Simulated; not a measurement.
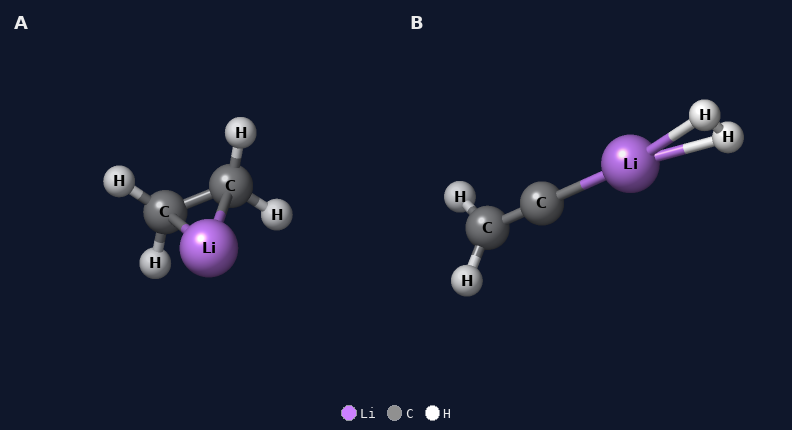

2 stationary structures of one formula. Charge +1, singlet. Geometries: PBE0-D4/def2-TZVP. Electronic energies: ωB97M-V/def2-TZVPP, without zero-point energy. No frequency run is at hand to confirm each as a minimum. Each is one conformer, not always the lowest.

### Rank them by energy, lowest first.

A is lowest (C2v); B lies 72.6 kcal/mol above it.

Give E(B) − E(A) in kcal/mol at these levels too: PBE0-D4/def2-TZVP; r2SCAN-D4/def2-TZVPP; B3LYP-D4/def2-TZVPP; PBE-D4/def2-TZVPP; ωB97M-V/def2-TZVPP; PBE0-D4/def2-TZVPP; RHF-CCSD(T) (frozen core)/def2-TZVPP.

| level | E(B) − E(A) (kcal/mol) |
| --- | --- |
| PBE0-D4/def2-TZVP | +79.0 |
| r2SCAN-D4/def2-TZVPP | +76.6 |
| B3LYP-D4/def2-TZVPP | +71.7 |
| PBE-D4/def2-TZVPP | +75.6 |
| ωB97M-V/def2-TZVPP | +72.6 |
| PBE0-D4/def2-TZVPP | +78.3 |
| RHF-CCSD(T) (frozen core)/def2-TZVPP | +73.7 |

Timing: 14 timed runs behind this (inputs of 7 atoms) took 1 to 27 s of wall time each (median 2.4 s), on 2 threads of Arm Neoverse V1. The hosts were shared, and the program was a development build.
